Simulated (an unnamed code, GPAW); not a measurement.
# Ballistic transport through CN in line between two Al chains, from relaxation to T(E)

Wanted: T(E) of CN in line between two Al chains at a relaxed geometry in two programs, beside the unrelaxed structure.

Program: GPAW 26.7.0 and the unnamed code. Level of theory: unnamed-code plane waves; relaxation of the junction with the lead ends held; PAW set soft_1, in the first sound run; inputs show where later runs differ. Results are calculated unless marked as measured.

## 1. The starting structure

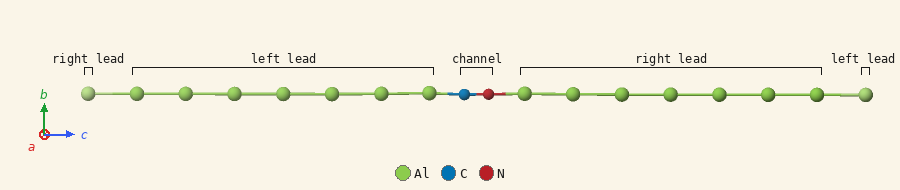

The cell as given, from the side, with the c axis across the page (aluminium green, carbon blue, nitrogen red). Some periodic images of atoms are drawn too.

The cell holds 16 atoms: 14 Al, 1 C and 1 N. Its edges and angles: a = 9.000 Å, b = 9.000 Å, c = 35.867 Å, α = 90.0°, β = 90.0°, γ = 90.0°. Regions: left lead, 7 atoms (7 Al); channel, 2 atoms (1 C and 1 N); right lead, 7 atoms (7 Al). Vacuum lies along a and b. The structure is stacked along c, and the current runs across the ab planes.

## 2. Relaxing the atoms

Transmission follows bond lengths closely, so the atoms between the held lead ends are relaxed first, from a slightly shaken start that lets symmetry break.

The input, input.yaml:

```yaml
crystal:
  lattice:
    - [9.0, 0.0, 0.0]
    - [0.0, 9.0, 0.0]
    - [0.0, 0.0, 35.8667]
  atoms:
    - { symbol: Al, position: [0.5, 0.5, 0.033457218] }
    - { symbol: Al, position: [0.5, 0.5, 0.1003716539] }
    - { symbol: Al, position: [0.5, 0.5, 0.1672860899] }
    - { symbol: Al, position: [0.5, 0.5, 0.2342005258] }
    - { symbol: Al, position: [0.5, 0.5, 0.3011149618] }
    - { symbol: Al, position: [0.4980175877, 0.5021026116, 0.3688987452] }
    - { symbol: Al, position: [0.5034364058, 0.506059487, 0.4346216496] }
    - { symbol: C, position: [0.501813924, 0.4987792611, 0.4826943807] }
    - { symbol: "N", position: [0.4976538029, 0.5004538745, 0.5160202851] }
    - { symbol: Al, position: [0.4993617633, 0.5037341669, 0.5655333095] }
    - { symbol: Al, position: [0.5019078122, 0.5011504081, 0.6318239962] }
    - { symbol: Al, position: [0.5, 0.5, 0.6988850382] }
    - { symbol: Al, position: [0.5, 0.5, 0.7657994742] }
    - { symbol: Al, position: [0.5, 0.5, 0.8327139101] }
    - { symbol: Al, position: [0.5, 0.5, 0.8996283461] }
    - { symbol: Al, position: [0.5, 0.5, 0.966542782] }
kpoints:
  mp_grid: { grid: [1, 1, 2] }
hamiltonian:
  xc: pbe
  pseudopotentials: { kind: paw, paw: { folder: soft_1 } }
scf:
  occupations: { method: fermi_dirac, width: 0.1 }
relax:
  f_tol: 0.03
  max_steps: 80
  constraints: [{ sites: [0, 1, 2, 3, 4, 11, 12, 13, 14, 15] }]
```

Run with:

```
$ dft run input.yaml --threads 4 --pin off --max-ram 8192MiB --backend cpu --events-out ev --progress --plain --runs-dir out
```

Numbers of over 12 decimals in the logs are rounded to 6 here.

The log of the run:

```text
Engine: dft, aarch64-unknown-linux-gnu
Pseudopotentials: kind: paw
Pseudopotential: Al, paw, valence charge 3, recommended cutoff 420 eV (normal), soft_1/Al.paw
Pseudopotential: C, paw, valence charge 4, recommended cutoff 420 eV (normal), soft_1/C.paw
Pseudopotential: N, paw, valence charge 5, recommended cutoff 420 eV (normal), soft_1/N.paw
Functional definition: PBE
  parameter kappa = 0.804
  parameter beta = 0.066725
  exchange = pbe_x(kappa = kappa, mu = beta*pi^2/3)
  correlation = pbe_c(beta = beta)
Crystal: 16 atoms, lattice volume = 2905.203 Å³
Basis set: ecut = 420 eV, 56771 PW (Γ), exchange–correlation on 128×128×480 points (8 copies of the dense FFT grid, shifted against one another)
Bands: 42, of which v1, the nominal top of the filled ones, is band 26 counted from 1 (25 counted from 0)
Symmetry: 1 space group operations
Space group: P1 (ITA 1), of the structure as read, at distance tolerance 1.4e-4 Å
k-points: 2
Non-local potential: Al, projectors of the file, l = 0: 2, l = 1: 2, l = 2: 1
Non-local potential: C, projectors of the file, l = 0: 2, l = 1: 2, l = 2: 1
Non-local potential: N, projectors of the file, l = 0: 2, l = 1: 2, l = 2: 1
PAW form: soft (Blöchl's): semilocal exchange-correlation on the pseudo side does not see the compensation charge
PAW one-centre angular grid: Al, 110 points (default); XC on 64 Gauss nodes
PAW one-centre angular grid: C, 110 points (default); XC on 64 Gauss nodes
PAW one-centre angular grid: N, 110 points (default); XC on 64 Gauss nodes
Initial density: superposition of atomic densities (neutral atoms: chi_scale 0, normalization atom)
Initial wavefunctions: pseudopotential atomic-orbital guess
Functional: x = pbe(κ = 0.804, μ = 0.219515), c = pbe(β = 0.066725)
SCF iter   1: F=—  HF=-8140.323570 eV  |F-HF|=—  |Δ(HF+E_count)|=         —  Δρ=2.80e-2  dr2=5.49e1  ethr=3.10e-3  ⟨swp⟩=9.0  Hψ=481  notcnv=0
preconditioner: auto → LDOS  [metal: Δε(μ)=0.164 eV  Ē_g=4.324 eV  σ=0.100 eV  W_gap=0.38  n_scr=110 (ndim 8)  ℏωp=4.4 eV  f_vac=0.561  D(μ)=20.53/eV (n_scr^D=84)  β→1.0]
SCF iter   2: F=—  HF=-8143.667634 eV  |F-HF|=—  |Δ(HF+E_count)|=    3.34e0  Δρ=3.20e-2  dr2=1.10e2  ethr=3.10e-3  ⟨swp⟩=11.0  Hψ=357  notcnv=0  defer=1
SCF iter   3: F=—  HF=-8132.932335 eV  |F-HF|=—  |Δ(HF+E_count)|=    1.07e1  Δρ=7.59e-3  dr2=7.39e0  ethr=3.10e-3  ⟨swp⟩=7.0  Hψ=334  notcnv=0
SCF iter   4: F=—  HF=-8132.479854 eV  |F-HF|=—  |Δ(HF+E_count)|=   4.52e-1  Δρ=4.35e-3  dr2=2.40e0  ethr=3.10e-3  ⟨swp⟩=4.0  Hψ=199  notcnv=0
SCF iter   5: F=—  HF=-8132.276633 eV  |F-HF|=—  |Δ(HF+E_count)|=   2.03e-1  Δρ=1.55e-3  dr2=5.34e-1  ethr=3.10e-3  ⟨swp⟩=2.0  Hψ=179  notcnv=0
SCF iter   6: F=—  HF=-8132.246275 eV  |F-HF|=—  |Δ(HF+E_count)|=   3.04e-2  Δρ=5.71e-4  dr2=3.34e-2  ethr=1.05e-3  ⟨swp⟩=1.5  Hψ=85  notcnv=0
SCF iter   7: F=—  HF=-8132.245548 eV  |F-HF|=—  |Δ(HF+E_count)|=   7.27e-4  Δρ=1.69e-4  dr2=3.77e-3  ethr=6.55e-5  ⟨swp⟩=2.0  Hψ=102  notcnv=0
SCF iter   8: F=—  HF=-8132.245160 eV  |F-HF|=—  |Δ(HF+E_count)|=   3.88e-4  Δρ=5.87e-5  dr2=6.37e-4  ethr=7.39e-6  ⟨swp⟩=3.0  Hψ=158  notcnv=0
SCF iter   9: F=—  HF=-8132.245157 eV  |F-HF|=—  |Δ(HF+E_count)|=   3.48e-6  Δρ=3.15e-5  dr2=2.58e-4  ethr=1.25e-6  ⟨swp⟩=1.0  Hψ=84  notcnv=0
SCF iter  10: F=-8132.245154 eV  HF=-8132.245159 eV  |F-HF|=4.84e-6  |Δ(HF+E_count)|=   2.69e-6  Δρ=7.90e-6  dr2=6.90e-6  ethr=4.41e-8  ⟨swp⟩=4.0  Hψ=306  notcnv=0
SCF 1 converged in 10 iterations: F = -8132.245154 eV  dr2 = 6.90e-6
  greatest PAW one-centre occupation: 0.821 electrons in one spin orbital (limit 2), on the N atom at site 8 (counted from 0), in its partial waves of l = 0
relax step   1: F+E_penalty+E_count = -8132.24515441 eV  Δ(F+E_penalty+E_count) = +0.000e0 eV  max|allowed force component| = 3.341e0 eV/Å  Δτ_max = 0.0000 Å  (10 SCF iters, dr2 threshold 2.25e-5 eV, accepted)
Initial density: handed on by an earlier stage of this run
Initial wavefunctions: those handed on with the density
iter 1 solved again at ethr=1.11e-3 eV; its pass at ethr=3.10e-3 eV (dr2=5.66e-1 eV) is discarded
SCF iter   1: F=—  HF=-8132.460218 eV  |F-HF|=—  |Δ(HF+E_count)|=         —  Δρ=2.19e-3  dr2=5.48e-1  ethr=1.11e-3  ⟨swp⟩=1.0  Hψ=324  notcnv=0
preconditioner: auto → LDOS  [metal: Δε(μ)=0.158 eV  Ē_g=4.564 eV  σ=0.100 eV  W_gap=0.34  n_scr=110 (ndim 8)  ℏωp=4.7 eV  f_vac=0.608  D(μ)=19.47/eV (n_scr^D=68)  β→1.0]
SCF iter   2: F=—  HF=-8132.416248 eV  |F-HF|=—  |Δ(HF+E_count)|=   4.40e-2  Δρ=6.97e-4  dr2=6.19e-2  ethr=1.07e-3  ⟨swp⟩=2.0  Hψ=125  notcnv=0
SCF iter   3: F=—  HF=-8132.416772 eV  |F-HF|=—  |Δ(HF+E_count)|=   5.24e-4  Δρ=2.11e-4  dr2=3.58e-3  ethr=1.21e-4  ⟨swp⟩=1.5  Hψ=101  notcnv=0
SCF iter   4: F=—  HF=-8132.416694 eV  |F-HF|=—  |Δ(HF+E_count)|=   7.77e-5  Δρ=6.28e-5  dr2=2.04e-4  ethr=7.01e-6  ⟨swp⟩=2.0  Hψ=108  notcnv=0
SCF iter   5: F=-8132.416748 eV  HF=-8132.416767 eV  |F-HF|=1.90e-5  |Δ(HF+E_count)|=   7.28e-5  Δρ=2.43e-5  dr2=3.40e-5  ethr=1.96e-7  ⟨swp⟩=3.5  Hψ=319  notcnv=0
SCF 2 converged in 5 iterations: F = -8132.416748 eV  dr2 = 3.40e-5
  greatest PAW one-centre occupation: 0.819 electrons in one spin orbital (limit 2), on the N atom at site 8 (counted from 0), in its partial waves of l = 0
relax step   2: F+E_penalty+E_count = -8132.41674815 eV  Δ(F+E_penalty+E_count) = -1.716e-1 eV  max|allowed force component| = 1.601e0 eV/Å  Δτ_max = 0.0453 Å  (5 SCF iters, dr2 threshold 1.00e-4 eV, accepted)
iter 1 solved again at ethr=8.06e-4 eV; its pass at ethr=3.10e-3 eV (dr2=4.11e-1 eV) is discarded
SCF iter   1: F=—  HF=-8132.503538 eV  |F-HF|=—  |Δ(HF+E_count)|=         —  Δρ=1.79e-3  dr2=3.98e-1  ethr=8.06e-4  ⟨swp⟩=1.0  Hψ=310  notcnv=0
preconditioner: auto → LDOS  [metal: Δε(μ)=0.154 eV  Ē_g=4.571 eV  σ=0.100 eV  W_gap=0.33  n_scr=110 (ndim 8)  ℏωp=4.7 eV  f_vac=0.608  D(μ)=19.44/eV (n_scr^D=68)  β→1.0]
SCF iter   2: F=—  HF=-8132.473593 eV  |F-HF|=—  |Δ(HF+E_count)|=   2.99e-2  Δρ=6.31e-4  dr2=4.59e-2  ethr=7.81e-4  ⟨swp⟩=2.0  Hψ=125  notcnv=0
SCF iter   3: F=—  HF=-8132.473400 eV  |F-HF|=—  |Δ(HF+E_count)|=   1.93e-4  Δρ=1.81e-4  dr2=2.81e-3  ethr=8.99e-5  ⟨swp⟩=2.0  Hψ=111  notcnv=0
SCF iter   4: F=—  HF=-8132.473331 eV  |F-HF|=—  |Δ(HF+E_count)|=   6.81e-5  Δρ=4.68e-5  dr2=1.18e-4  ethr=5.50e-6  ⟨swp⟩=2.0  Hψ=96  notcnv=0
SCF iter   5: F=-8132.473359 eV  HF=-8132.473372 eV  |F-HF|=1.26e-5  |Δ(HF+E_count)|=   4.06e-5  Δρ=2.10e-5  dr2=2.31e-5  ethr=1.96e-7  ⟨swp⟩=3.0  Hψ=321  notcnv=0
SCF 3 converged in 5 iterations: F = -8132.473359 eV  dr2 = 2.31e-5
  greatest PAW one-centre occupation: 0.820 electrons in one spin orbital (limit 2), on the N atom at site 8 (counted from 0), in its partial waves of l = 0
relax step   3: F+E_penalty+E_count = -8132.47335945 eV  Δ(F+E_penalty+E_count) = -5.661e-2 eV  max|allowed force component| = 4.471e-1 eV/Å  Δτ_max = 0.0442 Å  (5 SCF iters, dr2 threshold 1.00e-4 eV, accepted)
[... from here on, the SCF cycles and remarks between the steps are left out ...]
relax step   4: F+E_penalty+E_count = -8132.52709434 eV  Δ(F+E_penalty+E_count) = -5.373e-2 eV  max|allowed force component| = 2.789e-1 eV/Å  Δτ_max = 0.2000 Å  (5 SCF iters, dr2 threshold 1.56e-5 eV, accepted)
relax step   5: F+E_penalty+E_count = -8132.65091191 eV  Δ(F+E_penalty+E_count) = -1.238e-1 eV  max|allowed force component| = 5.333e-1 eV/Å  Δτ_max = 0.2000 Å  (6 SCF iters, dr2 threshold 6.07e-6 eV, accepted)
relax step   6: F+E_penalty+E_count = -8132.83017250 eV  Δ(F+E_penalty+E_count) = -1.793e-1 eV  max|allowed force component| = 9.334e-1 eV/Å  Δτ_max = 0.1935 Å  (5 SCF iters, dr2 threshold 1.00e-4 eV, accepted)
relax step   7: F+E_penalty+E_count = -8133.03140624 eV  Δ(F+E_penalty+E_count) = -2.012e-1 eV  max|allowed force component| = 1.218e0 eV/Å  Δτ_max = 0.1923 Å  (5 SCF iters, dr2 threshold 1.00e-4 eV, accepted)
relax step   8: F+E_penalty+E_count = -8133.24484995 eV  Δ(F+E_penalty+E_count) = -2.134e-1 eV  max|allowed force component| = 8.304e-1 eV/Å  Δτ_max = 0.1953 Å  (5 SCF iters, dr2 threshold 1.00e-4 eV, accepted)
relax step   9: F+E_penalty+E_count = -8133.30795362 eV  Δ(F+E_penalty+E_count) = -6.310e-2 eV  max|allowed force component| = 3.145e-1 eV/Å  Δτ_max = 0.2000 Å  (5 SCF iters, dr2 threshold 1.00e-4 eV, accepted)
relax step  10: F+E_penalty+E_count = -8133.31465096 eV  Δ(F+E_penalty+E_count) = -6.697e-3 eV  max|allowed force component| = 5.585e-1 eV/Å  Δτ_max = 0.1195 Å  (6 SCF iters, dr2 threshold 1.42e-5 eV, accepted)
relax step  11: F+E_penalty+E_count = -8133.32322820 eV  Δ(F+E_penalty+E_count) = -8.577e-3 eV  max|allowed force component| = 3.641e-1 eV/Å  Δτ_max = 0.1335 Å  (5 SCF iters, dr2 threshold 4.47e-5 eV, accepted)
relax step  12: F+E_penalty+E_count = -8133.32708665 eV  Δ(F+E_penalty+E_count) = -3.858e-3 eV  max|allowed force component| = 3.070e-1 eV/Å  Δτ_max = 0.1661 Å  (6 SCF iters, dr2 threshold 5.63e-5 eV, accepted)
relax step  13: F+E_penalty+E_count = -8133.33231199 eV  Δ(F+E_penalty+E_count) = -5.225e-3 eV  max|allowed force component| = 1.213e-2 eV/Å  Δτ_max = 0.0908 Å  (4 SCF iters, dr2 threshold 4.00e-5 eV, accepted)
relax step  14: F+E_penalty+E_count = -8133.33232073 eV  Δ(F+E_penalty+E_count) = -8.746e-6 eV  max|allowed force component| = 1.235e-2 eV/Å  Δτ_max = 0.0000 Å  (5 SCF iters, accepted)
relax step  15: F+E_penalty+E_count = -8133.33331684 eV  Δ(F+E_penalty+E_count) = -9.961e-4 eV  max|allowed force component| = 4.809e-2 eV/Å  Δτ_max = 0.1198 Å  (7 SCF iters, accepted)
relax step  16: F+E_penalty+E_count = -8133.33381402 eV  Δ(F+E_penalty+E_count) = -4.972e-4 eV  max|allowed force component| = 1.863e-2 eV/Å  Δτ_max = 0.0216 Å  (5 SCF iters, dr2 threshold 2.31e-6 eV, accepted)
iter 1 solved again at ethr=8.94e-10 eV; its pass at ethr=3.10e-3 eV (dr2=4.56e-7 eV) is discarded
SCF iter   1: F=—  HF=-8133.334185 eV  |F-HF|=—  |Δ(HF+E_count)|=         —  Δρ=3.07e-6  dr2=4.58e-7  ethr=8.94e-10  ⟨swp⟩=2.5  Hψ=226  notcnv=0
preconditioner: auto → LDOS  [metal: Δε(μ)=0.096 eV  Ē_g=4.398 eV  σ=0.100 eV  W_gap=0.23  n_scr=110 (ndim 8)  ℏωp=4.7 eV  f_vac=0.600  D(μ)=20.60/eV (n_scr^D=84)  β→1.0]
SCF iter   2: F=—  HF=-8133.333814 eV  |F-HF|=—  |Δ(HF+E_count)|=   3.71e-4  Δρ=2.01e-6  dr2=3.79e-7  ethr=8.94e-10  ⟨swp⟩=2.0  Hψ=138  notcnv=0
SCF iter   3: F=-8133.333814 eV  HF=-8133.333814 eV  |F-HF|=1.52e-8  |Δ(HF+E_count)|=   1.49e-9  Δρ=7.76e-7  dr2=4.73e-8  ethr=1.96e-10  ⟨swp⟩=3.0  Hψ=287  notcnv=0
SCF 17 converged in 3 iterations: F = -8133.333814 eV  dr2 = 4.73e-8
relax step  17: F+E_penalty+E_count = -8133.33381420 eV  Δ(F+E_penalty+E_count) = -1.751e-7 eV  max|allowed force component| = 1.857e-2 eV/Å  Δτ_max = 0.0000 Å  (3 SCF iters, accepted)
SCF converged after 3 iterations
Free energy (F): -8133.333814 eV
Harris-Foulkes:  -8133.333814 eV  (|F-HF|=1.52e-8)
Internal energy: -8132.660184 eV  (E = F + TS)
E sigma→0 (E₀):  -8132.996999 eV
Entropy (-TS):   -0.673630 eV (-42.102 meV/atom)
Fermi energy:    -2.986897 eV
--- Per-component energies (eV) ---
  E_band       = -364.666555
  E_kinetic    = 470.586043
  E_local      = -2622.450759  (includes V_loc(G=0)·N_el)
  E_nonlocal   = 212.719032
  E_hartree    = 1065.501120
  E_xc         = -588.040850
  E_vxc        = -478.252079  (∫ρ·V_xc dr)
  E_paw        = -6800.706962  (= ΣΔE_a)
  E_vpaw       = -78.271024  (= ΣTr[D̂ρ^β])
  E_aug_tail   = 0.000899  (compensation charges beyond the density's cutoff)
  E_ewald      = 129.731293
  E_smearing   = -0.673630  (= −TS)
  E_closure    = 0.000000  (closes the sum)
  Σ components = -8133.333814   (vs F -8133.333814, Δ=0.00e0)
--- Forces (eV/Å), atoms counted from 1 ---
  atom   1  Al    -0.00912857     0.00412710    -0.02049789
  atom   2  Al    -0.01204263    -0.01527299    -0.03268190
  atom   3  Al     0.05916619     0.04607927     0.00274502
  atom   4  Al    -0.11337873    -0.08208599    -0.22668517
  atom   5  Al     0.07903182     0.04252202     0.91167672
  atom   6  Al     0.00917216     0.00643628     0.01256707
  atom   7  Al    -0.01045996    -0.00492316    -0.01393377
  atom   8  C     -0.00722005    -0.00291153    -0.00115332
  atom   9  N      0.01296069     0.01176443     0.01857484
  atom  10  Al     0.00071958    -0.01386895    -0.00459956
  atom  11  Al    -0.00188074     0.00956134    -0.01524594
  atom  12  Al    -0.04996033     0.07218758    -0.96884694
  atom  13  Al     0.05848651    -0.12021165     0.25492622
  atom  14  Al    -0.02861384     0.06491317     0.01312249
  atom  15  Al     0.00284458    -0.01865272     0.04349112
  atom  16  Al     0.01026606     0.00035289     0.02660385
  max |Σ_I F_I| component: 6.29e-5 eV/Å
--- Relaxed structure (17 steps of the walk, 17 accepted, 0 SCFs on fresh bases) ---
  F+E_penalty+E_count = -8133.33381420 eV   max|allowed force component| = 1.857e-2 eV/Å
  atoms:
    - { symbol: Al, position: [0.5, 0.5, 0.033457] }
    - { symbol: Al, position: [0.5, 0.5, 0.100372] }
    - { symbol: Al, position: [0.5, 0.5, 0.167286] }
    - { symbol: Al, position: [0.5, 0.5, 0.234201] }
    - { symbol: Al, position: [0.5, 0.5, 0.301115] }
    - { symbol: Al, position: [0.439782, 0.448254, 0.370860] }
    - { symbol: Al, position: [0.571992, 0.534740, 0.431776] }
    - { symbol: C, position: [0.499808, 0.491161, 0.484416] }
    - { symbol: N, position: [0.494487, 0.490426, 0.517653] }
    - { symbol: Al, position: [0.457303, 0.550354, 0.568200] }
    - { symbol: Al, position: [0.539153, 0.405921, 0.630403] }
    - { symbol: Al, position: [0.5, 0.5, 0.6988850382] }
    - { symbol: Al, position: [0.5, 0.5, 0.765799] }
    - { symbol: Al, position: [0.5, 0.5, 0.832714] }
    - { symbol: Al, position: [0.5, 0.5, 0.899628] }
    - { symbol: Al, position: [0.5, 0.5, 0.966542782] }
```

Wall time 66 s (4 threads of Arm Neoverse V1, shared host); peak memory 2.2 GiB.

This run has no spin polarisation although its electron count is odd.

Step by step:

```
step  energy less that of the first step (eV)  largest force component (eV/Å)
   1                                   0.0000                          3.3415
   2                                  -0.1716                          1.6008
   3                                  -0.2282                          0.4471
   4                                  -0.2819                          0.2789
   5                                  -0.4058                          0.5333
   6                                  -0.5850                          0.9334
   7                                  -0.7863                          1.2184
   8                                  -0.9997                          0.8304
   9                                  -1.0628                          0.3145
  10                                  -1.0695                          0.5585
  11                                  -1.0781                          0.3641
  12                                  -1.0819                          0.3070
  13                                  -1.0872                          0.0121
  14                                  -1.0872                          0.0123
  15                                  -1.0882                          0.0481
  16                                  -1.0887                          0.0186
  17                                  -1.0887                          0.0186
```

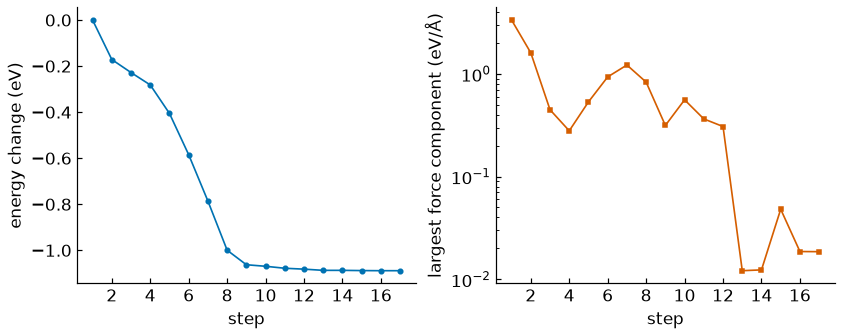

Energy and largest force along the relaxation.

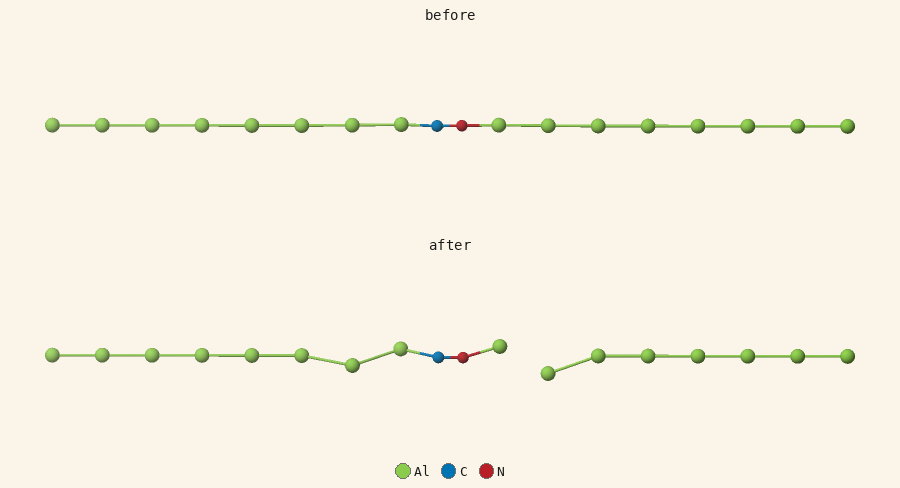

Before and after, at one scale.

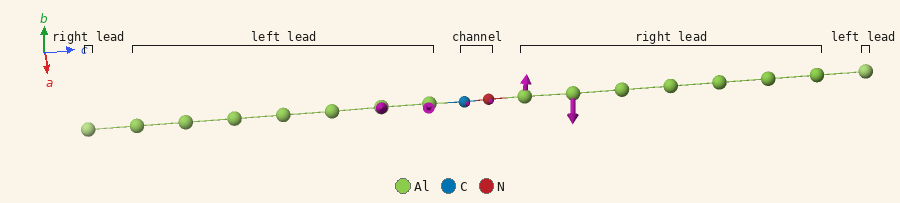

Displacements in the relaxation, exaggerated; the longest in the cell stands for 0.92 Å. Some periodic images of atoms are drawn too.

The atoms that moved most (Å):

```
atom      dx      dy      dz  length
Al11   0.335  -0.857  -0.051   0.922
 Al6  -0.524  -0.485   0.070   0.717
 Al7   0.617   0.258  -0.102   0.677
Al10  -0.379   0.420   0.096   0.573
  N9  -0.029  -0.090   0.059   0.111
  C8  -0.018  -0.069   0.062   0.094
```

Numbers from this step:

```yaml
free_energy: -8133.3338 eV
smearing_term_ts: 0.6736 eV
symmetry_operations: 1
```

The relaxation lowered the energy of the cell by 1.09 eV.

[end of part 1 of 4]

[Logs are printed without paths, hosts, clocks, repeated set-up lines and the standing remarks that a program may print on its own settings, such as how far it seeks lower states.]

[Hosts, paths, dates, database ids (printed as entryN), source tags and the programs' standing remarks are cut or masked in the printed files.]
